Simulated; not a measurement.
# Zn3Se2S: what a guessed cell relaxes into

Where does this trial cell of Zn3Se2S go when cell and atoms are let free?

Program: an electronic-structure code. Level of theory: DFT PBE, scalar-relativistic, plane waves, PAW. These are calculated values, not measurements.

1 further run of the same task is left out (it didn't finish).

### Step 1. The starting structure

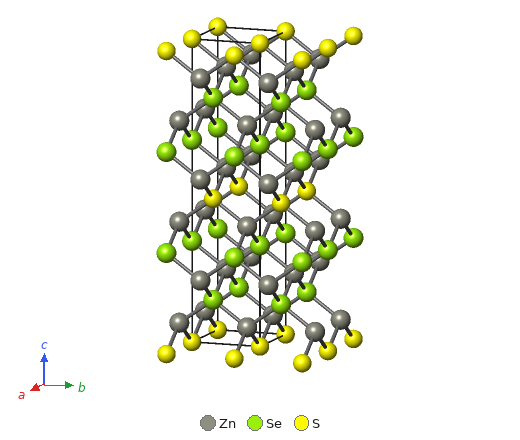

The starting structure, seen slightly off an axis (zinc grey, selenium green, sulfur yellow). 2×2×1 cells are drawn. Atoms on the faces are drawn again on the opposite ones. The cell drawn here is the conventional one.

Coordinates:

```
CELL_PARAMETERS angstrom
-1.94098 1.94098 8.23488
1.94098 -1.94098 8.23488
1.94098 1.94098 -8.23488
ATOMIC_POSITIONS crystal
Zn 0.75000 0.25000 0.50000
Zn 0.41667 0.91667 0.50000
Zn 0.08333 0.58333 0.50000
Se 0.66667 0.66667 0.00000
Se 0.33333 0.33333 0.00000
S 0.00000 0.00000 0.00000
```

The start is an ordering of an alloy on its end members' structure types: elements ordered on the sites of the ZnS type, S/Se on S (I-4m2, No. 119).

### Step 2. Probe: one point on a coarse mesh

input.yaml reads:

```yaml
crystal:
  lattice:
    - [-1.94098077, 1.94098077, 8.23488397]
    - [1.94098077, -1.94098077, 8.23488397]
    - [1.94098077, 1.94098077, -8.23488397]
  atoms:
    - { symbol: Zn, position: [0.75, 0.25, 0.5] }
    - { symbol: Zn, position: [0.41666667, 0.91666667, 0.5] }
    - { symbol: Zn, position: [0.08333333, 0.58333333, 0.5] }
    - { symbol: Se, position: [0.66666667, 0.66666667, 0.0] }
    - { symbol: Se, position: [0.33333333, 0.33333333, 0.0] }
    - { symbol: S, position: [0.0, 0.0, 0.0] }
basis:
  ecutwfc: 420
kpoints:
  mp_grid: { grid: [6, 6, 6] }
hamiltonian:
  xc: pbe
scf:
  occupations: { method: gaussian, width: 0.1 }
  lower_state_search: "off"
output:
  forces: true
  stress: true
  eigenvalues: true
```

The run is started by

```sh
$ dft run input.yaml --threads 1 --pin off --max-ram 2560MiB --backend cpu --events-out ev --progress --plain --runs-dir out
```

Log (excerpt; [...] marks lines left out):

```text
[...]
SCF converged after 7 iterations
Free energy (F): -21801.498419 eV
[...]
E sigma→0 (E₀):  -21801.498419 eV
Fermi energy:    8.053601 eV
[...]
--- Forces (eV/Å), atoms counted from 1 ---
  atom   1  Zn    -0.00000000     0.00000000    -0.00000000
  atom   2  Zn    -0.00000000    -0.00000000     0.79776895
  atom   3  Zn    -0.00000000    -0.00000000    -0.79776895
  atom   4  Se     0.00000000    -0.00000000    -0.12492645
  atom   5  Se     0.00000000     0.00000000     0.12492645
  atom   6  S      0.00000000     0.00000000     0.00000000
[...]
--- Stress (GPa, compression-positive) ---
        6.056181       0.000000       0.000000
        0.000000       6.056181       0.000000
        0.000000       0.000000       5.923526
  P = ⅓ Tr σ = 6.0120 GPa (60.120 kbar)
--- Band table (eV; the first three rows and the last of 30) ---
[...]
```

Wall time 26 s (1 thread of Intel Xeon at 2.50GHz (Skylake/Cascade Lake), shared host); peak memory 0.44 GiB.

Read-out: pressure 6.0 GPa, largest force 0.80 eV/Å, gap on this mesh 1.75 eV. A cheap, loose relaxation comes first.

### Step 3. A loose first relaxation

Edit input.yaml of step 2 so:

```diff
@@ -25 +25,6 @@
   eigenvalues: true
+relax:
+  adjacent_minimum: "off"
+  f_tol: 0.04
+  max_steps: 70
+  cell: { stress_tol: 0.4 }
```

The run is started by

```sh
$ dft run input.yaml --threads 1 --pin off --max-ram 2560MiB --backend cpu --events-out ev --progress --plain --runs-dir out
```

Log:

```text
Warning: RAYON_NUM_THREADS=1 ignored (pool sized by the plan → 1); use --threads N
basis.fft_grid_basis auto: the FFT boxes are laid along the combinations [[1, 0, 1], [0, 1, 1], [0, 0, 1]] of the cell's own vectors, 3.882, 3.882 and 8.680 Å long. The dense box has 27×27×60 points. Along the cell's own vectors, as sized, it would have 60×60×60, 4.94 times as many. Of the 8 symmetry operations that the crystal satisfies within crystal.symmetry.tolerance (time reversal apart; of a slab, those that keep its plane) the dense box along the cell's own vectors carries 8, and the one as laid loses 6 of those. basis.fft_grid_basis: typed keeps the cell's own vectors: state it where this run's energies or levels are differenced outside the engine with another run's, or held beside a run that keeps those vectors.
Engine: dft, x86_64-unknown-linux-gnu
Pseudopotentials: kind: paw
Pseudopotential: Zn, paw, valence charge 12, recommended cutoff 420 eV (normal), Zn.paw
Pseudopotential: Se, paw, valence charge 16, recommended cutoff 420 eV (normal), Se.paw
Pseudopotential: S, paw, valence charge 6, recommended cutoff 420 eV (normal), S.paw
Functional definition: PBE
  parameter kappa = 0.804
  parameter beta = 0.06672455060314922
  exchange = pbe_x(kappa = kappa, mu = beta*pi^2/3)
  correlation = pbe_c(beta = beta)
Crystal: 6 atoms, lattice volume = 124.097 Å³
Basis set: ecut = 420 eV, 2479 PW (Γ), FFT grids on a1+a3, a2+a3, a3, exchange–correlation on 54×54×120 points (8 copies of the dense FFT grid, shifted against one another)
Bands: 45, of which v1, the nominal top of the filled ones, is band 37 counted from 1 (36 counted from 0)
Symmetry: 8 space group operations
Space group: I-4m2 (ITA 119), of the structure as read, at distance tolerance 5.0e-5 Å
k-points: 30 of 216 (time reversal used)
Non-local potential: Zn, projectors of the file, l = 0: 2, l = 1: 2, l = 2: 3, l = 3: 1
Non-local potential: Se, projectors of the file, l = 0: 2, l = 1: 2, l = 2: 3, l = 3: 1
Non-local potential: S, projectors of the file, l = 0: 2, l = 1: 2, l = 2: 2
PAW form: soft (Blöchl's): semilocal exchange-correlation on the pseudo side does not see the compensation charge
PAW one-centre angular grid: Zn, 590 points (default); XC on 64 Gauss nodes
PAW one-centre angular grid: Se, 590 points (default); XC on 64 Gauss nodes
PAW one-centre angular grid: S, 110 points (default); XC on 64 Gauss nodes
Initial density: superposition of atomic densities (neutral atoms: chi_scale 0, normalization atom), corrected by the library's trained network
Initial wavefunctions: pseudopotential atomic-orbital guess
Functional: x = pbe(κ = 0.804, μ = 0.2195149727645171), c = pbe(β = 0.06672455060314922)
SCF iter   1: F=—  HF=-21801.498366 eV  |F-HF|=—  |Δ(HF+E_count)|=         —  Δρ=6.94e-4  dr2=8.18e-4  ethr=1.77e-3  ⟨swp⟩=7.1  Hψ=5758  notcnv=0  defer=1
preconditioner: auto → Resta (q_TF=auto, 2.503 Å⁻¹)  ε∞=5.8  [insulator: Δε(μ)=1.745 eV  Ē_g=11.216 eV  σ=0.100 eV  W_gap=1.00  n_scr=42 (ndim 8)  ℏωp=24.5 eV  f_vac=0.074  D(μ)=0.00/eV (n_scr^D=0)  ε∞_Penn≈5.8]
SCF iter   2: F=—  HF=-21801.498316 eV  |F-HF|=—  |Δ(HF+E_count)|=   4.99e-5  Δρ=5.06e-4  dr2=4.18e-4  ethr=1.11e-6  ⟨swp⟩=2.1  Hψ=2746  notcnv=0  defer=1
SCF iter   3: F=—  HF=-21801.498298 eV  |F-HF|=—  |Δ(HF+E_count)|=   1.88e-5  Δρ=1.64e-4  dr2=2.53e-5  ethr=5.65e-7  ⟨swp⟩=2.0  Hψ=2391  notcnv=0  defer=1
SCF iter   4: F=—  HF=-21801.498420 eV  |F-HF|=—  |Δ(HF+E_count)|=   1.23e-4  Δρ=8.38e-5  dr2=7.93e-6  ethr=3.42e-8  ⟨swp⟩=2.0  Hψ=2391  notcnv=0  defer=1
SCF iter   5: F=—  HF=-21801.498419 eV  |F-HF|=—  |Δ(HF+E_count)|=   1.25e-6  Δρ=5.74e-5  dr2=3.08e-6  ethr=1.07e-8  ⟨swp⟩=2.1  Hψ=2393  notcnv=0  defer=1
SCF iter   6: F=—  HF=-21801.498418 eV  |F-HF|=—  |Δ(HF+E_count)|=   6.19e-7  Δρ=1.96e-5  dr2=5.79e-7  ethr=4.16e-9  ⟨swp⟩=2.0  Hψ=2006  notcnv=0  defer=1
SCF iter   7: F=-21801.498419 eV  HF=-21801.498419 eV  |F-HF|=6.32e-8  |Δ(HF+E_count)|=   5.86e-7  Δρ=5.54e-6  dr2=7.00e-8  ethr=1.35e-10  ⟨swp⟩=8.0  Hψ=7066  notcnv=0
SCF 1 converged in 7 iterations: F = -21801.498419 eV  dr2 = 7.00e-8
relax step   1: F+E_penalty+E_count = -21801.49841909 eV  Δ(F+E_penalty+E_count) = +0.000e0 eV  max|allowed force component| = 7.978e-1 eV/Å  Δτ_max = 0.0000 Å  P = +6.012 GPa  Ω = 124.097 Å³  (7 SCF iters, dr2 threshold 1.00e-7 eV, accepted)
Crystal: 6 atoms, lattice volume = 131.154 Å³
Basis set: ecut = 420 eV, 2559 PW (Γ), FFT grids on a1+a3, a2+a3, a3, exchange–correlation on 54×54×120 points (8 copies of the dense FFT grid, shifted against one another)
Initial density: handed on by an earlier stage of this run
Initial wavefunctions: those handed on with the density
iter 1 solved again at ethr=5.22e-5 eV; its pass at ethr=3.10e-3 eV (dr2=3.86e-2 eV) is discarded
SCF iter   1: F=—  HF=-21801.742975 eV  |F-HF|=—  |Δ(HF+E_count)|=         —  Δρ=6.83e-3  dr2=3.93e-2  ethr=5.22e-5  ⟨swp⟩=2.1  Hψ=7152  notcnv=0
preconditioner: auto → Resta (q_TF=auto, 2.480 Å⁻¹)  ε∞=5.7  [insulator: Δε(μ)=1.504 eV  Ē_g=10.954 eV  σ=0.100 eV  W_gap=1.00  n_scr=42 (ndim 8)  ℏωp=23.8 eV  f_vac=0.098  D(μ)=0.00/eV (n_scr^D=0)  ε∞_Penn≈5.7]
SCF iter   2: F=—  HF=-21801.732592 eV  |F-HF|=—  |Δ(HF+E_count)|=   1.04e-2  Δρ=3.36e-3  dr2=9.63e-3  ethr=5.22e-5  ⟨swp⟩=2.6  Hψ=2034  notcnv=0
SCF iter   3: F=—  HF=-21801.730978 eV  |F-HF|=—  |Δ(HF+E_count)|=   1.61e-3  Δρ=1.04e-3  dr2=1.18e-3  ethr=1.30e-5  ⟨swp⟩=2.0  Hψ=2075  notcnv=0
SCF iter   4: F=—  HF=-21801.730945 eV  |F-HF|=—  |Δ(HF+E_count)|=   3.32e-5  Δρ=5.31e-4  dr2=4.62e-4  ethr=1.59e-6  ⟨swp⟩=2.0  Hψ=2070  notcnv=0
SCF iter   5: F=—  HF=-21801.731045 eV  |F-HF|=—  |Δ(HF+E_count)|=   1.01e-4  Δρ=2.30e-4  dr2=1.05e-4  ethr=6.25e-7  ⟨swp⟩=2.0  Hψ=1996  notcnv=0
SCF iter   6: F=—  HF=-21801.731080 eV  |F-HF|=—  |Δ(HF+E_count)|=   3.46e-5  Δρ=6.44e-5  dr2=8.59e-6  ethr=1.42e-7  ⟨swp⟩=2.0  Hψ=2160  notcnv=0
SCF iter   7: F=—  HF=-21801.731088 eV  |F-HF|=—  |Δ(HF+E_count)|=   8.40e-6  Δρ=3.27e-5  dr2=1.12e-6  ethr=1.16e-8  ⟨swp⟩=2.0  Hψ=2460  notcnv=0
SCF iter   8: F=-21801.731089 eV  HF=-21801.731088 eV  |F-HF|=9.33e-8  |Δ(HF+E_count)|=   2.08e-8  Δρ=1.13e-5  dr2=1.59e-7  ethr=8.11e-10  ⟨swp⟩=7.1  Hψ=6552  notcnv=0
SCF 2 converged in 8 iterations: F = -21801.731089 eV  dr2 = 1.59e-7
relax step   2: F+E_penalty+E_count = -21801.73108857 eV  Δ(F+E_penalty+E_count) = -2.327e-1 eV  max|allowed force component| = 2.180e-1 eV/Å  Δτ_max = 0.0718 Å  P = +1.547 GPa  Ω = 131.154 Å³  energy of the carried Pulay correction = -2.770e-3 eV  (8 SCF iters, dr2 threshold 6.00e-7 eV, accepted)
Crystal: 6 atoms, lattice volume = 133.803 Å³
Basis set: ecut = 420 eV, 2625 PW (Γ), FFT grids on a1+a3, a2+a3, a3, exchange–correlation on 54×54×120 points (8 copies of the dense FFT grid, shifted against one another)
iter 1 solved again at ethr=4.64e-6 eV; its pass at ethr=3.10e-3 eV (dr2=3.43e-3 eV) is discarded
SCF iter   1: F=—  HF=-21801.750477 eV  |F-HF|=—  |Δ(HF+E_count)|=         —  Δρ=1.93e-3  dr2=3.35e-3  ethr=4.64e-6  ⟨swp⟩=1.3  Hψ=6187  notcnv=0
preconditioner: auto → Resta (q_TF=auto, 2.472 Å⁻¹)  ε∞=5.7  [insulator: Δε(μ)=1.386 eV  Ē_g=10.856 eV  σ=0.100 eV  W_gap=1.00  n_scr=42 (ndim 8)  ℏωp=23.6 eV  f_vac=0.097  D(μ)=0.00/eV (n_scr^D=0)  ε∞_Penn≈5.7]
SCF iter   2: F=—  HF=-21801.749569 eV  |F-HF|=—  |Δ(HF+E_count)|=   9.08e-4  Δρ=9.78e-4  dr2=8.64e-4  ethr=4.52e-6  ⟨swp⟩=2.2  Hψ=1980  notcnv=0
SCF iter   3: F=—  HF=-21801.749399 eV  |F-HF|=—  |Δ(HF+E_count)|=   1.70e-4  Δρ=1.65e-4  dr2=7.49e-5  ethr=1.17e-6  ⟨swp⟩=2.1  Hψ=2110  notcnv=0
SCF iter   4: F=—  HF=-21801.749531 eV  |F-HF|=—  |Δ(HF+E_count)|=   1.32e-4  Δρ=1.42e-4  dr2=2.29e-5  ethr=1.01e-7  ⟨swp⟩=2.0  Hψ=2460  notcnv=0
SCF iter   5: F=—  HF=-21801.749523 eV  |F-HF|=—  |Δ(HF+E_count)|=   7.12e-6  Δρ=5.61e-5  dr2=3.65e-6  ethr=3.10e-8  ⟨swp⟩=2.0  Hψ=2460  notcnv=0
SCF iter   6: F=—  HF=-21801.749525 eV  |F-HF|=—  |Δ(HF+E_count)|=   1.62e-6  Δρ=2.59e-5  dr2=7.50e-7  ethr=4.93e-9  ⟨swp⟩=2.0  Hψ=2460  notcnv=0
SCF iter   7: F=-21801.749526 eV  HF=-21801.749526 eV  |F-HF|=2.82e-7  |Δ(HF+E_count)|=   6.05e-7  Δρ=8.97e-6  dr2=1.34e-7  ethr=8.11e-10  ⟨swp⟩=5.5  Hψ=5695  notcnv=0
SCF 3 converged in 7 iterations: F = -21801.749526 eV  dr2 = 1.34e-7
relax step   3: F+E_penalty+E_count = -21801.74952591 eV  Δ(F+E_penalty+E_count) = -1.844e-2 eV  max|allowed force component| = 1.937e-2 eV/Å  Δτ_max = 0.0217 Å  P = +0.224 GPa  Ω = 133.803 Å³  energy of the carried Pulay correction = -3.771e-3 eV  (7 SCF iters, dr2 threshold 6.00e-7 eV, accepted)
Initial wavefunctions: pseudopotential atomic-orbital guess (no wavefunctions were taken with the density)
iter 1 solved again at ethr=2.06e-7 eV; its pass at ethr=3.10e-3 eV (dr2=1.52e-4 eV) is discarded
SCF iter   1: F=—  HF=-21801.728110 eV  |F-HF|=—  |Δ(HF+E_count)|=         —  Δρ=9.09e-4  dr2=3.89e-5  ethr=2.06e-7  ⟨swp⟩=3.0  Hψ=9177  notcnv=0
preconditioner: auto → Resta (q_TF=auto, 2.472 Å⁻¹)  ε∞=5.7  [insulator: Δε(μ)=1.382 eV  Ē_g=10.865 eV  σ=0.100 eV  W_gap=1.00  n_scr=42 (ndim 8)  ℏωp=23.6 eV  f_vac=0.094  D(μ)=0.00/eV (n_scr^D=0)  ε∞_Penn≈5.7]
SCF iter   2: F=—  HF=-21801.746689 eV  |F-HF|=—  |Δ(HF+E_count)|=   1.86e-2  Δρ=4.74e-4  dr2=1.79e-5  ethr=5.26e-8  ⟨swp⟩=2.0  Hψ=2154  notcnv=0
SCF iter   3: F=—  HF=-21801.752731 eV  |F-HF|=—  |Δ(HF+E_count)|=   6.04e-3  Δρ=1.27e-4  dr2=1.27e-6  ethr=2.42e-8  ⟨swp⟩=2.0  Hψ=2148  notcnv=0
SCF iter   4: F=—  HF=-21801.753190 eV  |F-HF|=—  |Δ(HF+E_count)|=   4.59e-4  Δρ=2.53e-5  dr2=3.68e-7  ethr=1.72e-9  ⟨swp⟩=2.0  Hψ=2160  notcnv=0
SCF iter   5: F=—  HF=-21801.753199 eV  |F-HF|=—  |Δ(HF+E_count)|=   8.67e-6  Δρ=8.12e-6  dr2=9.31e-8  ethr=4.98e-10  ⟨swp⟩=2.0  Hψ=1989  notcnv=0
SCF iter   6: F=—  HF=-21801.753200 eV  |F-HF|=—  |Δ(HF+E_count)|=   8.93e-7  Δρ=3.95e-6  dr2=2.84e-8  ethr=1.26e-10  ⟨swp⟩=2.0  Hψ=2153  notcnv=0
SCF iter   7: F=—  HF=-21801.753200 eV  |F-HF|=—  |Δ(HF+E_count)|=   1.95e-7  Δρ=1.45e-6  dr2=4.78e-9  ethr=3.84e-11  ⟨swp⟩=2.0  Hψ=2437  notcnv=0
SCF iter   8: F=-21801.753200 eV  HF=-21801.753200 eV  |F-HF|=4.09e-9  |Δ(HF+E_count)|=   1.26e-8  Δρ=6.93e-7  dr2=2.88e-10  ethr=5.19e-12  ⟨swp⟩=4.1  Hψ=4838  notcnv=0
SCF 4 converged in 8 iterations: F = -21801.753200 eV  dr2 = 2.88e-10
relax step   4: F+E_penalty+E_count = -21801.75319983 eV  Δ(F+E_penalty+E_count) = -3.674e-3 eV  max|allowed force component| = 1.976e-2 eV/Å  Δτ_max = 0.0000 Å  P = +0.220 GPa  Ω = 133.803 Å³  stress off target by 2.28e-1 GPa  SCF on the basis re-selected at this cell (its energy is not comparable with the rows above)  (8 SCF iters)
basis re-selected at this cell: Δ(F+E_penalty+E_count) = -3.674e-3 eV, ΔP = -0.004 GPa vs the last step (what re-selecting the basis moved, of the pressure what is left beyond the Pulay correction that the steps carried, after the strain that the cell walked since its last selection, with what the two solves' SCF thresholds leave and, on support functions, any second-order correction that the steps lacked; it is no measure of the basis error at this ecutwfc). This SCF's stress stands 2.28e-1 GPa from its target on what of the cell is left free (relax.cell.stress_tol is 4.00e-1 GPa) and its largest allowed force component is 1.98e-2 eV/Å (relax.f_tol is 4.00e-2 eV/Å): within both
SCF converged after 8 iterations
Free energy (F): -21801.753200 eV
Harris-Foulkes:  -21801.753200 eV  (|F-HF|=4.09e-9)
Internal energy: -21801.753200 eV  (E = F + TS)
E sigma→0 (E₀):  -21801.753200 eV
Fermi energy:    6.871119 eV
--- Per-component energies (eV) ---
  E_band       = -779.342672
  E_kinetic    = 736.653227
  E_local      = -11220.382007  (includes V_loc(G=0)·N_el)
  E_nonlocal   = 680.156989
  E_hartree    = 5111.556144
  E_xc         = -716.284067
  E_vxc        = -438.631318  (∫ρ·V_xc dr)
  E_paw        = -9908.132709  (= ΣΔE_a)
  E_vpaw       = -760.248695  (= ΣTr[D̂ρ^β])
  E_aug_tail   = -0.002198  (compensation charges beyond the density's cutoff)
  E_ewald      = -6485.318579
  E_smearing   = -0.000000  (= −TS)
  E_closure    = -0.000000  (closes the sum)
  Σ components = -21801.753200   (vs F -21801.753200, Δ=0.00e0)
--- Forces (eV/Å), atoms counted from 1 ---
  atom   1  Zn    -0.00000000    -0.00000000     0.00000000
  atom   2  Zn    -0.00000000    -0.00000000     0.01975530
  atom   3  Zn    -0.00000000    -0.00000000    -0.01975530
  atom   4  Se     0.00000000    -0.00000000     0.00192620
  atom   5  Se     0.00000000    -0.00000000    -0.00192620
  atom   6  S      0.00000000    -0.00000000     0.00000000
  max |Σ_I F_I| component: 8.89e-18 eV/Å
--- Stress (GPa, compression-positive) ---
        0.228088       0.000000       0.000000
        0.000000       0.228088       0.000000
        0.000000       0.000000       0.204462
  P = ⅓ Tr σ = 0.2202 GPa (2.202 kbar)
--- Band table (eV; the first three rows and the last of 30) ---
  k-point 0: bands = ["-40.5276", "-40.5276", "-40.5266", "-40.5266", "-40.5255", "-40.5255", "-40.5198", "-40.5197", "-40.5157", "-40.5156", "-6.9109", "-6.1735", "-6.1351", "-0.2823", "-0.2561", "-0.2561", "-0.2197", "-0.2192", "-0.0703", "-0.0703", "-0.0440", "-0.0440", "0.1228", "0.1339", "0.1372", "0.1613", "0.1797", "0.1803", "2.4860", "2.5675", "4.2023", "4.2023", "4.6975", "4.6975", "6.1203", "6.1799", "6.1799", "7.5573", "9.7242", "9.7537", "10.1591", "10.2929", "12.1520", "12.1520", "12.1700"]
  k-point 1: bands = ["-40.5276", "-40.5276", "-40.5266", "-40.5266", "-40.5255", "-40.5254", "-40.5197", "-40.5196", "-40.5157", "-40.5156", "-6.6780", "-6.0858", "-6.0614", "-0.2673", "-0.2148", "-0.1949", "-0.1545", "-0.1372", "-0.1001", "-0.0894", "0.0010", "0.0110", "0.1180", "0.1494", "0.1553", "0.1624", "0.1983", "0.2198", "2.0560", "2.1433", "3.6265", "3.8806", "4.3149", "4.6922", "4.7805", "5.4800", "5.5220", "9.4170", "10.7228", "10.9982", "11.0620", "11.2329", "11.4314", "12.7139", "12.8144"]
  k-point 2: bands = ["-40.5278", "-40.5276", "-40.5267", "-40.5266", "-40.5254", "-40.5254", "-40.5194", "-40.5194", "-40.5157", "-40.5157", "-6.1548", "-5.9239", "-5.9183", "-0.2501", "-0.1713", "-0.1320", "-0.0680", "-0.0661", "-0.0595", "-0.0307", "0.0947", "0.0964", "0.1306", "0.1409", "0.1621", "0.1760", "0.3641", "0.3857", "1.6136", "1.6168", "2.5142", "3.0290", "3.1910", "4.4335", "4.4817", "4.6747", "4.7399", "9.7485", "10.0330", "10.2025", "10.3036", "12.4240", "12.4299", "14.3738", "14.4827"]
  k-point 29: bands = ["-40.5276", "-40.5276", "-40.5266", "-40.5266", "-40.5255", "-40.5255", "-40.5198", "-40.5197", "-40.5157", "-40.5156", "-6.6900", "-6.6658", "-5.8553", "-0.2865", "-0.2390", "-0.2292", "-0.2292", "-0.2012", "-0.1585", "-0.1585", "0.0208", "0.0208", "0.1189", "0.1206", "0.1390", "0.1628", "0.1922", "0.3250", "1.5586", "3.9628", "3.9628", "4.3613", "4.3956", "5.3533", "5.3533", "5.6926", "5.6926", "9.2661", "9.3609", "9.5728", "9.7904", "11.0526", "11.0728", "13.1670", "13.1670"]
--- Relaxed structure (3 steps of the walk, 3 accepted, 1 SCFs on fresh bases) ---
  F+E_penalty+E_count = -21801.75319983 eV   max|allowed force component| = 1.976e-2 eV/Å   (the final SCF, on the basis selected at the relaxed cell)
  cell:  # Å, volume = 133.8034 Å³
    - [-1.99078394239047, 1.99078394239047, 8.440319178425936]
    - [1.99078394239047, -1.99078394239047, 8.440319178425936]
    - [1.99078394239047, 1.99078394239047, -8.440319178425936]
  atoms:
    - { symbol: Zn, position: [0.7499999999999998, 0.24999999999999992, 0.49999999999999983] }
    - { symbol: Zn, position: [0.42234626150759874, 0.9223462615075986, 0.4999999999999999] }
    - { symbol: Zn, position: [0.07765373849240108, 0.577653738492401, 0.4999999999999999] }
    - { symbol: Se, position: [0.6638340312637366, 0.6638340312637366, 1.601896384786004e-34] }
    - { symbol: Se, position: [0.3361659687362631, 0.3361659687362631, -5.024572324941109e-35] }
    - { symbol: S, position: [3.8181306642113654e-19, 3.8181306642113654e-19, 3.1007680082323046e-36] }
```

Wall time 2.3 min (1 thread of Intel Xeon at 2.50GHz (Skylake/Cascade Lake), shared host); peak memory 0.47 GiB.

The steps of the relaxation:

| step | energy from step 1 (eV/cell) | largest force component (eV/Å) | pressure (GPa) | volume (Å³) |
| --- | --- | --- | --- | --- |
| 1 | 0.0000 | 0.7978 | 6.01 | 124.10 |
| 2 | -0.2327 | 0.2180 | 1.55 | 131.15 |
| 3 | -0.2511 | 0.0194 | 0.22 | 133.80 |
| 4 | -0.2548 | 0.0198 | 0.22 | 133.80 |

Step 1 is the start. Step 4 repeats the geometry before it on a plane-wave basis chosen anew for that cell, so its energy need not be comparable with the rows above.

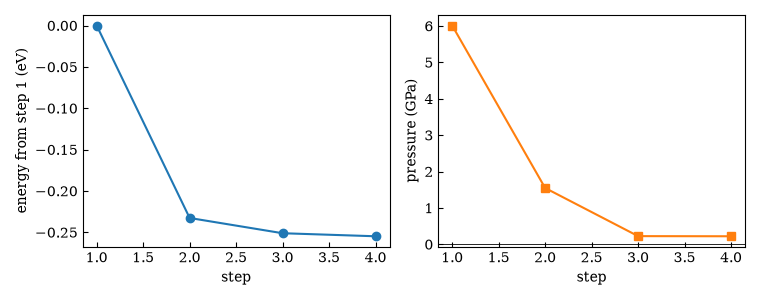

Energy and pressure along the relaxation.

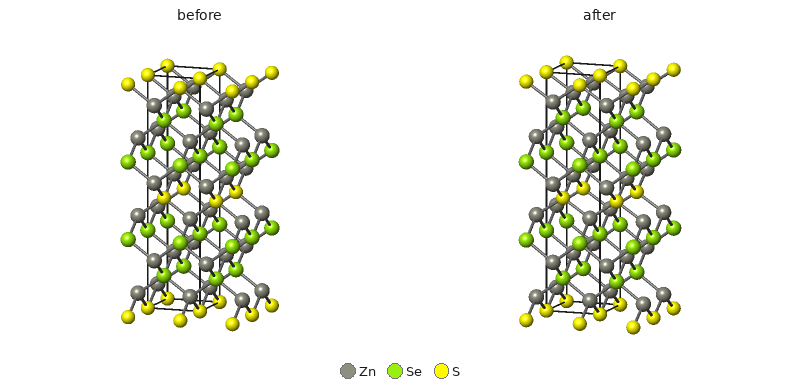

Before and after, at one scale.

Lengths and angles in the start's conventional setting:

|  | before | after | change |
| --- | --- | --- | --- |
| a (Å) | 3.882 | 3.982 | +2.6 % |
| b (Å) | 3.882 | 3.982 | +2.6 % |
| c (Å) | 16.470 | 16.881 | +2.5 % |
| volume (Å³/atom) | 20.68 | 22.30 | +7.8 % |
| shortest distance (Å) | 2.377 | 2.384 | +0.3 % |
| space group (0.01 Å) | I-4m2 | I-4m2 | same |

Forces and stress were held to the start's 8 operations: a distortion of lower symmetry was not tested.

(Continued in part 2 of 2.)
